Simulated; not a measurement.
**Ti3Cl2: a trial structure relaxed**

Aim: relax Ti3Cl2 from this start, anti-A-type sesquioxide type (P-3m1, No. 164), and see where it ends.

Program: an electronic-structure code. Level of theory: DFT PBE, scalar-relativistic, plane waves, PAW. These are calculated values, not measurements.

## (1) The structure to begin with

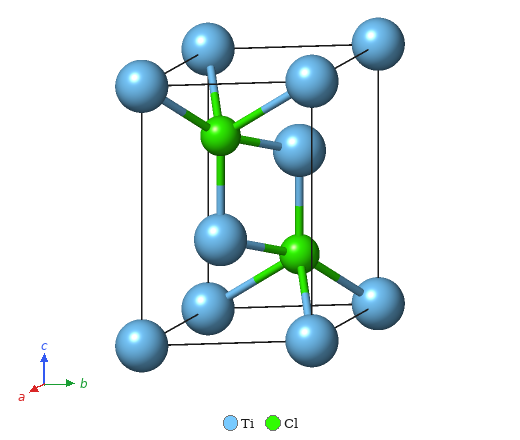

The starting structure, seen slightly off an axis (titanium blue, chlorine green). Atoms on the faces are drawn again on the opposite ones.

As a file:

```cif
data_structure
_symmetry_space_group_name_H-M 'P-3m1'
_symmetry_Int_Tables_number 164
_cell_length_a 4.1059
_cell_length_b 4.1059
_cell_length_c 6.3882
_cell_angle_alpha 90.000
_cell_angle_beta 90.000
_cell_angle_gamma 120.000
_cell_volume 93.27
loop_
_atom_site_label
_atom_site_type_symbol
_atom_site_symmetry_multiplicity
_atom_site_Wyckoff_symbol
_atom_site_fract_x
_atom_site_fract_y
_atom_site_fract_z
_atom_site_occupancy
Ti1 Ti 1 a 0.00000 0.00000 0.00000 1
Ti2 Ti 2 d 0.33333 0.66667 0.64500 1
Cl1 Cl 2 d 0.33333 0.66667 0.24500 1
```

## (2) Quick check of gap, pressure and forces

Contents of input.yaml:

```yaml
crystal:
  lattice:
    - [4.1059441311, 0.0, 0.0]
    - [-2.0529720656, 3.5558519241, 0.0]
    - [0.0, 0.0, 6.3881821126]
  atoms:
    - { symbol: Ti, position: [0.0, 0.0, 0.0], spin: 1.0 }
    - { symbol: Ti, position: [0.3333333333, 0.6666666667, 0.645], spin: 1.0 }
    - { symbol: Ti, position: [0.6666666667, 0.3333333333, 0.355], spin: 1.0 }
    - { symbol: Cl, position: [0.3333333333, 0.6666666667, 0.245] }
    - { symbol: Cl, position: [0.6666666667, 0.3333333333, 0.755] }
basis:
  ecutwfc: 420
kpoints:
  mp_grid: { grid: [6, 6, 4] }
hamiltonian:
  xc: pbe
scf:
  occupations: { method: gaussian, width: 0.1 }
  lower_state_search: "off"
output:
  forces: true
  stress: true
  eigenvalues: true
  populations: true
magnetization:
  spin_polarized: true
```

Started as:

```sh
dft run input.yaml --threads 1 --pin off --max-ram 2560MiB --backend cpu --events-out ev --progress --plain --runs-dir out
```

Standard output (excerpt; [...] marks lines left out):

```text
[...]
SCF converged after 23 iterations
Magnetization: 0.8528 μB (25.4264 up, 24.5736 down)
Absolute magnetization: 0.8840 μB (∫|ρ↑−ρ↓|, with the PAW one-centre terms)
Spin contamination: 0.0691 ħ² per cell (⟨S²⟩ above its minimum at these occupations)
Per-site moments (μB) at R_I (Å): [(0.6292979629972582, 1.1717574114184517), (0.012359208231666684, 1.0199165510333084), (0.012359208231666774, 1.0199165510333084), (0.012208298216830046, 1.0199165510333084), (0.012208298216830156, 1.0199165510333084)]
Free energy (F): -9657.613495 eV
[...]
E sigma→0 (E₀):  -9657.596047 eV
Entropy (-TS):   -0.034896 eV (-6.979 meV/atom)
Fermi energy:    11.650939 eV
[...]
  atom   2  Ti     0.00000000     0.00000000     0.29391124
  atom   3  Ti    -0.00000000    -0.00000000    -0.29391124
  atom   4  Cl     0.00000000    -0.00000000     0.62151826
  atom   5  Cl    -0.00000000     0.00000000    -0.62151826
[...]
--- Stress (GPa, compression-positive) ---
       -8.205901       0.000000      -0.000000
        0.000000      -8.205901       0.000000
       -0.000000       0.000000      -5.576293
  P = ⅓ Tr σ = -7.3294 GPa (-73.294 kbar)
--- Band table (eV; the first three rows and the last of 48) ---
[...]
--- Löwdin populations: 5 sites ---
  site symbol       q [e]    m [muB]
     0     Ti     11.6817     0.7939
     1     Ti     11.7431     0.0198
     2     Ti     11.7431     0.0198
     3     Cl      7.0464     0.0055
     4     Cl      7.0464     0.0055
  spilling = 0.014787 (of n_electrons = 50.000000)
```

Wall time 9.4 s (1 thread of Intel Xeon 6975P-C (Granite Rapids), shared host); peak memory 0.46 GiB.

By site:

| atom | moment in the atom's sphere (μB) | Löwdin electrons |
| --- | --- | --- |
| Ti1 | 0.63 | 11.68 |
| Ti2 | 0.01 | 11.74 |
| Ti3 | 0.01 | 11.74 |
| Cl4 | 0.01 | 7.05 |
| Cl5 | 0.01 | 7.05 |

The Löwdin counts miss 0.74 of the 50 electrons, which the atomic orbitals do not span, so they are no charges.

From the probe: pressure -7.3 GPa, largest force 0.62 eV/Å, gap on this mesh none (metal). Stress or forces are large, so a loose relaxation on a coarse mesh comes first.

## (3) Rough relaxation on the coarse mesh

Edit input.yaml of step 2 so:

```diff
@@ -6,5 +6,5 @@
   atoms:
-    - { symbol: Ti, position: [0.0, 0.0, 0.0], spin: 1.0 }
-    - { symbol: Ti, position: [0.3333333333, 0.6666666667, 0.645], spin: 1.0 }
-    - { symbol: Ti, position: [0.6666666667, 0.3333333333, 0.355], spin: 1.0 }
+    - { symbol: Ti, position: [0.0, 0.0, 0.0], spin: 0.69 }
+    - { symbol: Ti, position: [0.3333333333, 0.6666666667, 0.645] }
+    - { symbol: Ti, position: [0.6666666667, 0.3333333333, 0.355] }
     - { symbol: Cl, position: [0.3333333333, 0.6666666667, 0.245] }
@@ -27 +27,6 @@
   spin_polarized: true
+relax:
+  adjacent_minimum: "off"
+  f_tol: 0.04
+  max_steps: 70
+  cell: { stress_tol: 0.4 }
```

Started as:

```sh
dft run input.yaml --threads 1 --pin off --max-ram 2560MiB --backend cpu --events-out ev --progress --plain --runs-dir out
```

Standard output:

```text
Warning: RAYON_NUM_THREADS=1 ignored (pool sized by the plan → 1); use --threads N
Engine: dft, x86_64-unknown-linux-gnu
Pseudopotentials: kind: paw
Pseudopotential: Ti, paw, valence charge 12, recommended cutoff 420 eV (normal), Ti.paw
Pseudopotential: Cl, paw, valence charge 7, recommended cutoff 420 eV (normal), Cl.paw
Functional definition: PBE
  parameter kappa = 0.804
  parameter beta = 0.06672455060314922
  exchange = pbe_x(kappa = kappa, mu = beta*pi^2/3)
  correlation = pbe_c(beta = beta)
Crystal: 5 atoms, lattice volume = 93.268 Å³
Basis set: ecut = 420 eV, 1797 PW (Γ), exchange–correlation on 60×60×90 points (8 copies of the dense FFT grid, shifted against one another)
Bands: 31, of which v1, the nominal top of the filled ones, is band 25 counted from 1 (24 counted from 0)
Symmetry: 12 space group operations
Space group: P-3m1 (ITA 164), of the structure as read, at distance tolerance 4.5e-5 Å
Magnetic group: BNS 164.85 (UNI 1315), of the structure as read, at distance tolerance 4.5e-5 Å
k-points: 24 of 144
Non-local potential: Ti, projectors of the file, l = 0: 3, l = 1: 2, l = 2: 3, l = 3: 1
Non-local potential: Cl, projectors of the file, l = 0: 2, l = 1: 2, l = 2: 2
PAW form: soft (Blöchl's): semilocal exchange-correlation on the pseudo side does not see the compensation charge
PAW one-centre angular grid: Ti, 590 points (default); XC on 64 Gauss nodes
PAW one-centre angular grid: Cl, 110 points (default); XC on 64 Gauss nodes
Initial density: superposition of atomic densities (chi_scale 0.1, normalization cell, long waves kept (reshape's long-wave potential 0.03 eV rms))
Starting moments: Σ|m| = 0.69 μB on 1 of 5 sites
Initial wavefunctions: pseudopotential atomic-orbital guess
Functional: x = pbe(κ = 0.804, μ = 0.2195149727645171), c = pbe(β = 0.06672455060314922)
SCF iter   1: F=—  HF=-9665.231682 eV  |F-HF|=—  |Δ(HF+E_count)|=         —  Δρ=8.07e-2 (↑8.02e-2 ↓8.07e-2)  dr2=4.66e1  dr2_m=1.63e-2  M=0.668 μB ∫|m|=0.722 μB  β_m=0.30  ethr=3.10e-3  ⟨swp⟩=4.3  Hψ=5210  notcnv=0
preconditioner: auto → Kerker (q_TF=auto, 2.459 Å⁻¹)  [metal: Δε(μ)=0.001 eV  Ē_g=5.446 eV  σ=0.100 eV  W_gap=0.00  n_scr=22 (ndim 8)  ℏωp=19.6 eV  f_vac=0.000  D(μ)=9.70/eV (n_scr^D=134)]
spin=Collinear: Kerker preconditioning applied to the charge; magnetization (m = ρ↑ − ρ↓) channel mixes plain (no charge-response kernel on spin).
SCF iter   2: F=—  HF=-9660.070603 eV  |F-HF|=—  |Δ(HF+E_count)|=    5.16e0  Δρ=9.05e-2 (↑9.05e-2 ↓5.07e-2)  dr2=3.34e1  dr2_m=4.57e-1  M=1.538 μB ∫|m|=1.674 μB  β_m=1.00  ethr=3.10e-3  ⟨swp⟩=3.6  Hψ=3616  notcnv=0  defer=6
SCF iter   3: F=—  HF=-9659.489941 eV  |F-HF|=—  |Δ(HF+E_count)|=   5.81e-1  Δρ=7.79e-2 (↑7.79e-2 ↓3.94e-2)  dr2=2.86e1  dr2_m=7.51e-1  M=0.294 μB ∫|m|=0.416 μB  β_m=0.30  ethr=3.10e-3  ⟨swp⟩=3.6  Hψ=3527  notcnv=0  defer=10
SCF iter   4: F=—  HF=-9658.068185 eV  |F-HF|=—  |Δ(HF+E_count)|=    1.42e0  Δρ=4.62e-2 (↑4.62e-2 ↓1.52e-2)  dr2=7.60e0  dr2_m=2.78e-1  M=0.486 μB ∫|m|=0.542 μB  β_m=0.30  ethr=3.10e-3  ⟨swp⟩=3.7  Hψ=3195  notcnv=0  defer=24
SCF iter   5: F=—  HF=-9661.326295 eV  |F-HF|=—  |Δ(HF+E_count)|=    3.26e0  Δρ=1.51e-1 (↑1.51e-1 ↓9.86e-2)  dr2=1.22e2  dr2_m=7.12e-1  M=1.623 μB ∫|m|=2.023 μB  β_m=1.00  ethr=3.10e-3  ⟨swp⟩=3.7  Hψ=4449  notcnv=0  defer=17
SCF iter   6: F=—  HF=-9657.621693 eV  |F-HF|=—  |Δ(HF+E_count)|=    3.70e0  Δρ=4.19e-2 (↑4.19e-2 ↓1.04e-2)  dr2=2.80e0  dr2_m=4.98e-1  M=0.658 μB ∫|m|=0.768 μB  β_m=0.30  ethr=3.10e-3  ⟨swp⟩=3.9  Hψ=4533  notcnv=0  defer=14
SCF iter   7: F=—  HF=-9657.546706 eV  |F-HF|=—  |Δ(HF+E_count)|=   7.50e-2  Δρ=1.87e-2 (↑1.87e-2 ↓8.31e-3)  dr2=3.27e-1  dr2_m=1.45e-1  M=0.869 μB ∫|m|=0.938 μB  β_m=0.30  ethr=3.10e-3  ⟨swp⟩=2.4  Hψ=2113  notcnv=0  defer=16
SCF iter   8: F=—  HF=-9657.576335 eV  |F-HF|=—  |Δ(HF+E_count)|=   2.96e-2  Δρ=1.58e-2 (↑1.58e-2 ↓5.31e-3)  dr2=2.72e-1  dr2_m=8.98e-2  M=0.846 μB ∫|m|=0.901 μB  β_m=0.30  ethr=6.54e-4  ⟨swp⟩=2.4  Hψ=1725  notcnv=0  defer=15
SCF iter   9: F=—  HF=-9657.592891 eV  |F-HF|=—  |Δ(HF+E_count)|=   1.66e-2  Δρ=1.26e-2 (↑1.26e-2 ↓3.45e-3)  dr2=1.84e-1  dr2_m=5.23e-2  M=0.835 μB ∫|m|=0.881 μB  β_m=0.30  ethr=5.44e-4  ⟨swp⟩=2.1  Hψ=1641  notcnv=0  defer=16
Mixer restart at iter 9: flushing history
spin-set hold released at iteration 9 (site moments contracting): the magnetisation degrees of freedom join the quasi-Newton model from the next iteration; the mixer history was flushed
SCF iter  10: F=—  HF=-9657.603375 eV  |F-HF|=—  |Δ(HF+E_count)|=   1.05e-2  Δρ=6.70e-3 (↑4.89e-3 ↓6.70e-3)  dr2=2.20e-1  dr2_m=6.02e-3  M=0.984 μB ∫|m|=1.030 μB  β_m=0.25  ethr=3.68e-4  ⟨swp⟩=3.1  Hψ=2183  notcnv=0  defer=17
SCF iter  11: F=—  HF=-9657.597213 eV  |F-HF|=—  |Δ(HF+E_count)|=   6.16e-3  Δρ=6.26e-3 (↑6.26e-3 ↓2.96e-3)  dr2=1.77e-2  dr2_m=1.80e-2  M=0.889 μB ∫|m|=0.926 μB  β_m=0.14  ethr=3.68e-4  ⟨swp⟩=2.3  Hψ=1984  notcnv=0  defer=17
SCF iter  12: F=—  HF=-9657.601950 eV  |F-HF|=—  |Δ(HF+E_count)|=   4.74e-3  Δρ=4.11e-3 (↑4.11e-3 ↓2.66e-3)  dr2=2.21e-3  dr2_m=9.42e-3  M=0.903 μB ∫|m|=0.936 μB  β_m=0.23  ethr=3.54e-5  ⟨swp⟩=1.6  Hψ=1640  notcnv=0  defer=17
SCF iter  13: F=—  HF=-9657.610308 eV  |F-HF|=—  |Δ(HF+E_count)|=   8.36e-3  Δρ=1.79e-3 (↑1.79e-3 ↓1.07e-3)  dr2=5.29e-4  dr2_m=1.52e-3  M=0.899 μB ∫|m|=0.924 μB  β_m=0.47  ethr=4.42e-6  ⟨swp⟩=2.2  Hψ=2789  notcnv=0  defer=17
SCF iter  14: F=—  HF=-9657.613389 eV  |F-HF|=—  |Δ(HF+E_count)|=   3.08e-3  Δρ=3.13e-4 (↑3.13e-4 ↓1.36e-4)  dr2=1.24e-4  dr2_m=2.60e-5  M=0.877 μB ∫|m|=0.899 μB  β_m=0.73  ethr=1.06e-6  ⟨swp⟩=2.6  Hψ=2917  notcnv=0  defer=16
SCF iter  15: F=—  HF=-9657.613463 eV  |F-HF|=—  |Δ(HF+E_count)|=   7.39e-5  Δρ=1.34e-4 (↑1.34e-4 ↓1.03e-4)  dr2=8.75e-6  dr2_m=1.02e-5  M=0.869 μB ∫|m|=0.892 μB  β_m=0.87  ethr=2.47e-7  ⟨swp⟩=2.2  Hψ=2384  notcnv=0  defer=16
SCF iter  16: F=—  HF=-9657.613491 eV  |F-HF|=—  |Δ(HF+E_count)|=   2.78e-5  Δρ=7.08e-5 (↑7.08e-5 ↓5.76e-5)  dr2=4.93e-6  dr2_m=2.68e-6  M=0.859 μB ∫|m|=0.884 μB  β_m=0.93  ethr=1.75e-8  ⟨swp⟩=2.2  Hψ=2797  notcnv=0  defer=15
SCF iter  17: F=—  HF=-9657.613495 eV  |F-HF|=—  |Δ(HF+E_count)|=   3.63e-6  Δρ=3.53e-5 (↑3.53e-5 ↓1.26e-5)  dr2=2.27e-6  dr2_m=3.20e-7  M=0.854 μB ∫|m|=0.881 μB  β_m=0.97  ethr=9.86e-9  ⟨swp⟩=2.2  Hψ=2642  notcnv=0  defer=15
SCF iter  18: F=—  HF=-9657.613495 eV  |F-HF|=—  |Δ(HF+E_count)|=   3.91e-7  Δρ=2.19e-5 (↑2.19e-5 ↓7.27e-6)  dr2=1.15e-6  dr2_m=8.78e-8  M=0.853 μB ∫|m|=0.880 μB  β_m=0.91  ethr=4.54e-9  ⟨swp⟩=2.2  Hψ=1997  notcnv=0  defer=15
iter 19 did not close the SCF: its close was put off for a magnetic moment that had not settled (scf_convergence_deferred on its scf_iter line)
SCF iter  19: F=-9657.613495 eV  HF=-9657.613495 eV  |F-HF|=2.11e-8  |Δ(HF+E_count)|=   1.24e-8  Δρ=6.45e-6 (↑6.45e-6 ↓2.35e-6)  dr2=3.74e-8  dr2_m=1.55e-8  M=0.853 μB ∫|m|=0.880 μB  β_m=0.96  ethr=2.00e-10  ⟨swp⟩=6.1  Hψ=5966  notcnv=0
iter 20 did not close the SCF: its close was put off for a magnetic moment that had not settled (scf_convergence_deferred on its scf_iter line)
SCF iter  20: F=-9657.613495 eV  HF=-9657.613495 eV  |F-HF|=5.12e-8  |Δ(HF+E_count)|=   2.10e-8  Δρ=5.78e-6 (↑5.78e-6 ↓1.61e-6)  dr2=5.94e-8  dr2_m=9.18e-9  M=0.852 μB ∫|m|=0.880 μB  β_m=0.98  ethr=7.48e-11  ⟨swp⟩=1.7  Hψ=4406  notcnv=0
iter 21 did not close the SCF: its close was put off for a magnetic moment that had not settled (scf_convergence_deferred on its scf_iter line)
SCF iter  21: F=-9657.613495 eV  HF=-9657.613495 eV  |F-HF|=2.34e-9  |Δ(HF+E_count)|=   8.53e-9  Δρ=1.80e-6 (↑1.64e-6 ↓1.80e-6)  dr2=3.85e-9  dr2_m=2.02e-9  M=0.852 μB ∫|m|=0.880 μB  β_m=0.99  ethr=7.48e-11  ⟨swp⟩=2.0  Hψ=4619  notcnv=0
iter 22 did not close the SCF: its close was put off for a magnetic moment that had not settled (scf_convergence_deferred on its scf_iter line)
SCF iter  22: F=-9657.613495 eV  HF=-9657.613495 eV  |F-HF|=1.06e-8  |Δ(HF+E_count)|=   5.43e-9  Δρ=2.44e-6 (↑2.44e-6 ↓8.50e-7)  dr2=1.22e-8  dr2_m=1.50e-9  M=0.853 μB ∫|m|=0.880 μB  β_m=0.99  ethr=7.70e-12  ⟨swp⟩=1.1  Hψ=4305  notcnv=0
SCF iter  23: F=-9657.613495 eV  HF=-9657.613495 eV  |F-HF|=1.35e-10  |Δ(HF+E_count)|=   1.94e-9  Δρ=4.99e-7 (↑4.92e-7 ↓4.99e-7)  dr2=3.06e-10  dr2_m=1.22e-10  M=0.853 μB ∫|m|=0.881 μB  ethr=7.70e-12  ⟨swp⟩=1.1  Hψ=4400  notcnv=0
SCF 1 converged in 23 iterations: F = -9657.613495 eV  dr2 = 3.06e-10
relax step   1: F+E_penalty+E_count = -9657.61349494 eV  Δ(F+E_penalty+E_count) = +0.000e0 eV  max|allowed force component| = 6.216e-1 eV/Å  Δτ_max = 0.0000 Å  P = -7.329 GPa  Ω = 93.268 Å³  (23 SCF iters, dr2 threshold 1.00e-7 eV, accepted)
[... from here on, the SCF cycles and remarks between the steps are left out ...]
relax step   2: F+E_penalty+E_count = -9657.89053920 eV  Δ(F+E_penalty+E_count) = -2.770e-1 eV  max|allowed force component| = 4.479e-1 eV/Å  Δτ_max = 0.0341 Å  P = -2.503 GPa  Ω = 85.439 Å³  energy of the carried Pulay correction = +5.735e-4 eV  (17 SCF iters, dr2 threshold 5.00e-7 eV, accepted)
relax step   3: F+E_penalty+E_count = -9658.01509994 eV  Δ(F+E_penalty+E_count) = -1.246e-1 eV  max|allowed force component| = 2.464e-1 eV/Å  Δτ_max = 0.0975 Å  P = +3.103 GPa  Ω = 81.830 Å³  energy of the carried Pulay correction = +8.552e-4 eV  (13 SCF iters, dr2 threshold 5.00e-7 eV, accepted)
relax step   4: F+E_penalty+E_count = -9658.07632581 eV  Δ(F+E_penalty+E_count) = -6.123e-2 eV  max|allowed force component| = 1.573e-1 eV/Å  Δτ_max = 0.1258 Å  P = +2.339 GPa  Ω = 84.797 Å³  energy of the carried Pulay correction = +6.227e-4 eV  (13 SCF iters, dr2 threshold 5.00e-7 eV, accepted)
relax step   5: F+E_penalty+E_count = -9658.09046020 eV  Δ(F+E_penalty+E_count) = -1.413e-2 eV  max|allowed force component| = 5.647e-2 eV/Å  Δτ_max = 0.0156 Å  P = -0.654 GPa  Ω = 87.272 Å³  energy of the carried Pulay correction = +4.348e-4 eV  (13 SCF iters, dr2 threshold 5.00e-7 eV, accepted)
relax step   6: F+E_penalty+E_count = -9658.09366271 eV  Δ(F+E_penalty+E_count) = -3.203e-3 eV  max|allowed force component| = 7.839e-3 eV/Å  Δτ_max = 0.0125 Å  P = +0.106 GPa  Ω = 86.917 Å³  energy of the carried Pulay correction = +4.614e-4 eV  (8 SCF iters, dr2 threshold 5.00e-7 eV, accepted)
relax step   7: F+E_penalty+E_count = -9658.09290683 eV  Δ(F+E_penalty+E_count) = +7.559e-4 eV  max|allowed force component| = 7.762e-3 eV/Å  Δτ_max = 0.0000 Å  P = +0.117 GPa  Ω = 86.917 Å³  stress off target by 2.36e-1 GPa  SCF on the basis re-selected at this cell (its energy is not comparable with the rows above)  (6 SCF iters)
basis re-selected at this cell: Δ(F+E_penalty+E_count) = +7.559e-4 eV, ΔP = +0.011 GPa vs the last step (what re-selecting the basis moved, of the pressure what is left beyond the Pulay correction that the steps carried, after the strain that the cell walked since its last selection, with what the two solves' SCF thresholds leave and, on support functions, any second-order correction that the steps lacked; it is no measure of the basis error at this ecutwfc). The dense FFT grid was sized anew with the basis: this SCF ran on 27×27×45 points, the steps before it on 30×30×45, so part of this shift can come from that change (see relax.cell in the input reference). This SCF's stress stands 2.36e-1 GPa from its target on what of the cell is left free (relax.cell.stress_tol is 4.00e-1 GPa) and its largest allowed force component is 7.76e-3 eV/Å (relax.f_tol is 4.00e-2 eV/Å): within both
SCF converged after 6 iterations
Magnetization: -0.0000 μB (25.0000 up, 25.0000 down)
Absolute magnetization: 0.0000 μB (∫|ρ↑−ρ↓|, with the PAW one-centre terms)
Spin contamination: 0.0000 ħ² per cell (⟨S²⟩ above its minimum at these occupations)
Per-site moments (μB) at R_I (Å): [(-9.309448468023102e-6, 1.1993481848848713), (1.9502985827952537e-6, 0.9528069810700818), (1.9502985828540904e-6, 0.9528069810700818), (-1.0036147432039457e-7, 0.9528069810700818), (-1.0036147422496739e-7, 0.9528069810700818)]
Free energy (F): -9658.092907 eV
Harris-Foulkes:  -9658.092907 eV  (|F-HF|=2.78e-10)
Internal energy: -9658.071351 eV  (E = F + TS)
E sigma→0 (E₀):  -9658.082129 eV
Entropy (-TS):   -0.021555 eV (-4.311 meV/atom)
Fermi energy:    12.504692 eV
--- Per-component energies (eV) ---
  E_band       = -502.173062
  E_kinetic    = 1151.380820
  E_local      = -3209.871075  (includes V_loc(G=0)·N_el)
  E_nonlocal   = 88.626023
  E_hartree    = 1296.406747
  E_xc         = -507.966594
  E_vxc        = -612.209032  (∫ρ·V_xc dr)
  E_paw        = -4465.665773  (= ΣΔE_a)
  E_vpaw       = -512.913833  (= ΣTr[D̂ρ^β])
  E_aug_tail   = 0.000563  (compensation charges beyond the density's cutoff)
  E_ewald      = -4010.982061
  E_smearing   = -0.021555  (= −TS)
  E_closure    = 0.000000  (closes the sum)
  Σ components = -9658.092907   (vs F -9658.092907, Δ=0.00e0)
--- Forces (eV/Å), atoms counted from 1 ---
  atom   1  Ti     0.00000000     0.00000000     0.00000000
  atom   2  Ti     0.00000000    -0.00000000     0.00175080
  atom   3  Ti     0.00000000     0.00000000    -0.00175080
  atom   4  Cl    -0.00000000     0.00000000    -0.00776199
  atom   5  Cl     0.00000000    -0.00000000     0.00776199
  max |Σ_I F_I| component: 9.25e-18 eV/Å
--- Stress (GPa, compression-positive) ---
        0.235604       0.000000      -0.000000
        0.000000       0.235604       0.000000
        0.000000       0.000000      -0.118827
  P = ⅓ Tr σ = 0.1175 GPa (1.175 kbar)
--- Band table (eV; the first three rows and the last of 48) ---
  k-point 0 ↑: bands = ["-45.0733", "-44.5605", "-44.5259", "-21.3572", "-21.3572", "-21.3206", "-20.9967", "-20.9967", "-20.9220", "-20.9220", "-20.8812", "-20.7387", "-6.8947", "-6.5279", "4.0676", "4.7433", "4.7433", "4.8409", "4.8409", "5.4544", "10.4117", "11.1506", "11.1506", "11.4699", "12.9114", "12.9114", "13.5462", "13.5462", "13.5536", "13.5536", "13.8939"]
[... 3 lines left out ...]
--- Relaxed structure (6 steps of the walk, 6 accepted, 1 SCFs on fresh bases) ---
  F+E_penalty+E_count = -9658.09290683 eV   max|allowed force component| = 7.762e-3 eV/Å   (the final SCF, on the basis selected at the relaxed cell)
  cell:  # Å, volume = 86.9168 Å³
    - [3.948514337923193, 2.7760674209484632e-11, -1.6132638568783602e-17]
    - [-1.9742571689856379, 3.4195137238346986, 1.2099478926579511e-17]
    - [-2.5099765082787756e-17, 7.245678063366061e-18, 6.437327500310099]
  atoms:
    - { symbol: Ti, position: [-8.13878725986367e-34, -4.910712032386956e-34, 9.50431916138299e-19] }
    - { symbol: Ti, position: [0.33333333333333337, 0.6666666666666667, 0.6618665725185667] }
    - { symbol: Ti, position: [0.6666666666666666, 0.33333333333333337, 0.33813342748143316] }
    - { symbol: Cl, position: [0.33333333333333337, 0.6666666666666667, 0.2803387088164576] }
    - { symbol: Cl, position: [0.6666666666666666, 0.33333333333333337, 0.7196612911835423] }
--- Löwdin populations: 5 sites ---
  site symbol       q [e]    m [muB]
     0     Ti     11.7582    -0.0000
     1     Ti     11.7867     0.0000
     2     Ti     11.7867     0.0000
     3     Cl      6.9142    -0.0000
     4     Cl      6.9142    -0.0000
  spilling = 0.016798 (of n_electrons = 50.000000)
```

It took 45 s on 1 thread of Intel Xeon 6975P-C (Granite Rapids), shared host; peak memory 0.48 GiB.

The steps of the relaxation:

| step | E - E(step 1) (eV/cell) | largest force component (eV/Å) | pressure (GPa) | volume (Å³) |
| --- | --- | --- | --- | --- |
| 1 | 0.0000 | 0.6216 | -7.33 | 93.27 |
| 2 | -0.2770 | 0.4479 | -2.50 | 85.44 |
| 3 | -0.4016 | 0.2464 | 3.10 | 81.83 |
| 4 | -0.4628 | 0.1573 | 2.34 | 84.80 |
| 5 | -0.4770 | 0.0565 | -0.65 | 87.27 |
| 6 | -0.4802 | 0.0078 | 0.11 | 86.92 |
| 7 | -0.4794 | 0.0078 | 0.12 | 86.92 |

Step 1 is the start. Step 7 repeats the geometry before it on a plane-wave basis chosen anew for that cell, so its energy need not be comparable with the rows above.

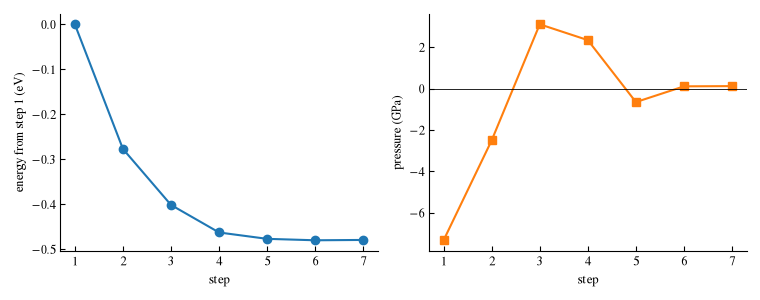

Energy and pressure along the relaxation.

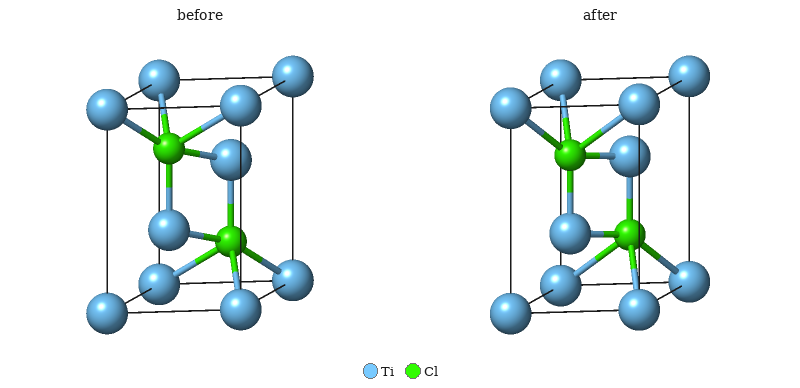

The structure before (left) and after (right) the relaxation, drawn at the same scale.

|  | before | after | change |
| --- | --- | --- | --- |
| a (Å) | 4.106 | 3.949 | -3.8 % |
| b (Å) | 4.106 | 3.949 | -3.8 % |
| c (Å) | 6.388 | 6.437 | +0.8 % |
| volume (Å³/atom) | 18.65 | 17.38 | -6.8 % |
| shortest distance (Å) | 2.473 | 2.310 | -6.6 % |
| space group (0.01 Å) | P-3m1 | P-3m1 | same |

The run keeps the 12 symmetry operations of the start, so it could not have lowered the symmetry.

Per atom:

| atom | Löwdin electrons |
| --- | --- |
| Ti1 | 11.76 |
| Ti2 | 11.79 |
| Ti3 | 11.79 |
| Cl4 | 6.91 |
| Cl5 | 6.91 |

The Löwdin counts miss 0.84 of the 50 electrons, which the atomic orbitals do not span, so they are no charges.

(Part 1 of 2 ends here.)
